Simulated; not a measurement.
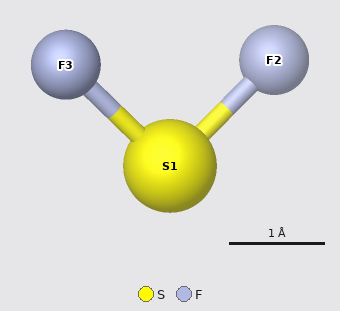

Fig. 1: The starting structure (ball-and-stick view, seen at a tilt; atoms are numbered from 1 in the order of the input). Bond lengths as drawn: F–S 1.59 Å.

**Run report: SF$_{2}$, geometry relaxation**

SF$_{2}$, computed with r2SCAN/def2-SVP, RKS.

Figures and captions count atoms from 1; the log counts them from 0 in places.

## Log
```
The last accepted step is kept in runs//last_step.txt (removed where the run ends without a failure and the disk answers)
Functional definition: r2SCAN
  name "r2SCAN"
  parameter k0 = 0.174
  parameter k1 = 0.065
  parameter a1 = 4.9479
  exchange = r2scan_x(k0 = k0, k1 = k1, a1 = a1)
  correlation = r2scan_c
501 factors; their error is unknown
mean field evaluation 1: about -16254.4560 eV, gradient 3.4e1 eV
mean field evaluation 2: about -16248.9198 eV, gradient 6.7e1 eV
mean field evaluation 4: about -16256.2792 eV, gradient 8.0e-1 eV
mean field evaluation 8: about -16256.2465 eV, gradient 3.8e-2 eV
mean field -16256.24645903 eV, -597.4060384897 hartree, gradient 2.6e-5 eV, S^2 0.000000; 0 other end points of the search recorded, 0 dependent functions left out
the calculation of the forces begins
reference -16256.24646194 eV, -597.4060385966 hartree; 17, 17 occupied and 29, 29 virtual orbitals, 501 factors
relax step   1: F+E_penalty+E_count = -16256.24645903 eV  Δ(F+E_penalty+E_count) = +0.000e0 eV  max|allowed force component| = 1.187e0 eV/Å  Δτ_max = 0.0000 Å  (25 SCF iters, accepted)
these checks for a lower state are left out or cut short: starts, cluster_reference, orbital_swaps, neighbouring_geometries, increment
501 factors; their error is unknown
mean field evaluation 16: about -16256.3271 eV, gradient 2.6e0 eV
mean field -16256.31374492 eV, -597.4085112006 hartree, gradient 9.1e-6 eV, S^2 0.000000; 0 other end points of the search recorded, 0 dependent functions left out
the calculation of the forces begins
reference -16256.31374781 eV, -597.4085113070 hartree; 17, 17 occupied and 29, 29 virtual orbitals, 501 factors
relax step   2: F+E_penalty+E_count = -16256.31374492 eV  Δ(F+E_penalty+E_count) = -6.729e-2 eV  max|allowed force component| = 6.472e-1 eV/Å  Δτ_max = 0.0370 Å  (28 SCF iters, accepted)
these checks for a lower state are left out or cut short: starts, cluster_reference, orbital_swaps, neighbouring_geometries, increment
501 factors; their error is unknown
mean field -16256.34157609 eV, -597.4095339774 hartree, gradient 5.6e-6 eV, S^2 0.000000; 0 other end points of the search recorded, 0 dependent functions left out
the calculation of the forces begins
reference -16256.34157897 eV, -597.4095340831 hartree; 17, 17 occupied and 29, 29 virtual orbitals, 501 factors
relax step   3: F+E_penalty+E_count = -16256.34157609 eV  Δ(F+E_penalty+E_count) = -2.783e-2 eV  max|allowed force component| = 1.719e-1 eV/Å  Δτ_max = 0.0678 Å  (29 SCF iters, accepted)
these checks for a lower state are left out or cut short: starts, cluster_reference, orbital_swaps, neighbouring_geometries, increment
501 factors; their error is unknown
mean field evaluation 32: about -16256.3736 eV, gradient 1.3e0 eV
mean field -16256.34516471 eV, -597.4096658566 hartree, gradient 8.0e-5 eV, S^2 0.000000; 0 other end points of the search recorded, 0 dependent functions left out
the calculation of the forces begins
reference -16256.34516759 eV, -597.4096659624 hartree; 17, 17 occupied and 29, 29 virtual orbitals, 501 factors
relax step   4: F+E_penalty+E_count = -16256.34516471 eV  Δ(F+E_penalty+E_count) = -3.589e-3 eV  max|allowed force component| = 6.347e-3 eV/Å  Δτ_max = 0.0184 Å  (25 SCF iters, accepted)
```

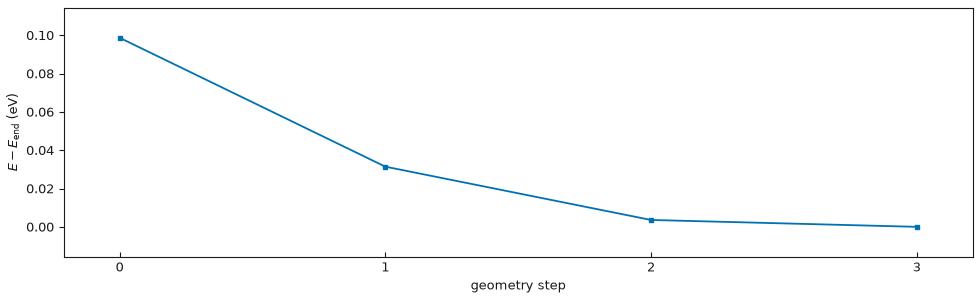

Fig. 2: Progress of the relaxation, step by step (the first geometry is step 0 here and step 1 in the log).

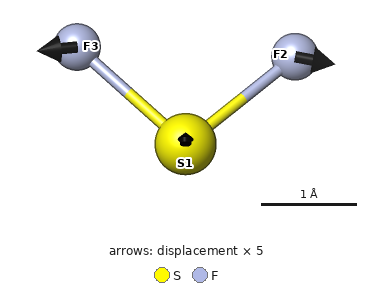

Fig. 3: The starting structure with the displacements as black arrows, magnified 5 times (ball-and-stick view, seen at a tilt). The two geometries are laid on each other by the best rigid fit. The largest moves after the best rigid fit, 0.087 Å, are those of F2 and F3. By element the largest moves are F 0.087 Å, S 0.028 Å. Among the contacts that change: S1–F2 1.588 → 1.624 Å. Among the angles that change: F2–S1–F3 93.0° → 99.3°. After 3 geometry steps the energy has fallen by 0.099 eV. Largest force component: 1.2 eV/Å at the start, 0.0063 eV/Å at the end. (Atoms are counted from 1 in the order of the input.)

```
501 factors; their error is unknown
mean field -16256.34516471 eV, -597.4096658566 hartree, gradient 8.0e-5 eV, S^2 0.000000; 1 other end points of the search recorded, 0 dependent functions left out
the calculation of the forces begins
reference -16256.34516759 eV, -597.4096659624 hartree; 17, 17 occupied and 29, 29 virtual orbitals, 501 factors
Total energy: -16256.34516759 eV, -597.4096659624 hartree
Atom 0 at    -0.157428    -0.410669    -0.223201 Å, force     0.001327    -0.003369    -0.004886 eV/Å
Atom 1 at    -1.175902     0.842864    -0.057790 Å, force    -0.005199     0.005542    -0.001462 eV/Å
Atom 2 at     0.400930    -0.498795     1.298792 Å, force     0.003872    -0.002174     0.006347 eV/Å
Dipole moment:     0.060931    -0.154328    -0.223453 e Å
```

## Trajectory as extended XYZ (Å, eV, eV/Å), 4 frames, from step=1 to step=4
```
3
Properties=species:S:1:pos:R:3:forces:R:3 step=1 energy=-16256.24646
S    -0.1513   -0.4262   -0.2457    0.2166  -0.5480  -0.7927
F    -1.1244    0.8042    0.0004   -1.0275   1.0562  -0.3942
F     0.3433   -0.4446    1.2631    0.8109  -0.5082   1.1869
3
Properties=species:S:1:pos:R:3:forces:R:3 step=2 energy=-16256.31374
S    -0.1539   -0.4196   -0.2361    0.1190  -0.3011  -0.4355
F    -1.1464    0.8207   -0.0244   -0.5588   0.5755  -0.2117
F     0.3679   -0.4677    1.2783    0.4398  -0.2744   0.6472
3
Properties=species:S:1:pos:R:3:forces:R:3 step=3 energy=-16256.34158
S    -0.1604   -0.4031   -0.2122    0.0467  -0.1186  -0.1719
F    -1.1853    0.8483   -0.0726    0.0294   0.0144   0.1313
F     0.4133   -0.5118    1.3026   -0.0761   0.1042   0.0406
3
Properties=species:S:1:pos:R:3:forces:R:3 step=4 energy=-16256.34517
S    -0.1574   -0.4107   -0.2232    0.0013  -0.0034  -0.0049
F    -1.1759    0.8429   -0.0578   -0.0052   0.0055  -0.0015
F     0.4009   -0.4988    1.2988    0.0039  -0.0022   0.0063
```

The run was set up as follows.

## Input
```yaml
crystal:
  periodic: [false, false, false]
  atoms:
    - {symbol: S, position_ang: [-0.151300, -0.426200, -0.245700]}
    - {symbol: F, position_ang: [-1.124400, 0.804200, 0.000400]}
    - {symbol: F, position_ang: [0.343300, -0.444600, 1.263100]}
basis:
  gaussian: {orbitals: def2-SVP}
hamiltonian: {xc: {name: r2SCAN}}
relax: {}
total_charge: 0
```

Launched with:
```bash
dft run molecule.yaml --threads 1 --pin off --max-ram 3480MiB --events-out events.jsonl --progress --plain --runs-dir runs
```

## Results in brief

- outcome: converged
- total energy: −597.409666 hartree
- basis functions: 46
- largest force: 0.008 eV/Å
- SCF solution under orbital rotations: stable
- dipole moment: 1.34 D
- hardware: 1 thread of Arm Neoverse V2, 24 GiB of memory available, shared host
- wall time: 5.7 s
- peak memory: 0.099 GiB
